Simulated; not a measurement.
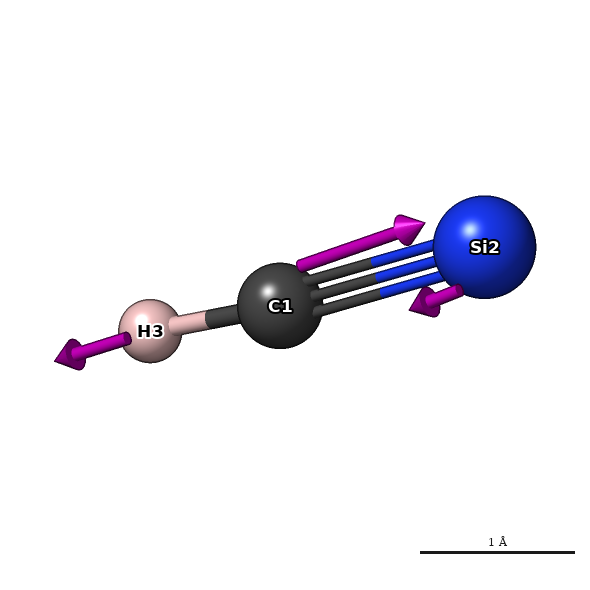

Arrows show the forces on the atoms, 0.8 Å of arrow for 1 eV/Å; forces under a tenth of the largest aren't drawn. State: neutral, doublet. Level of theory: ωB97X-V/def2-TZVPP.

On which atom is the force largest, and how large is it?

On C1: 1.31 eV/Å.

Which bond do the forces act along most?

C1–H3, now 1.060 Å: the forces push its atoms apart, so a first step downhill lengthens it.

List the force components in the frame of the picture (x right, y up, z towards the viewer), in eV/Å.

```
atom     Fx     Fy     Fz
  C1   1.02   0.36   0.74
 Si2  −0.42  −0.17  −0.30
  H3  −0.60  −0.19  −0.44
```

The wB97X-V/def2-TZVPP run behind this (3 atoms in its input) took 8 s of wall time on 4 threads (processor not recorded). The program was a development build.
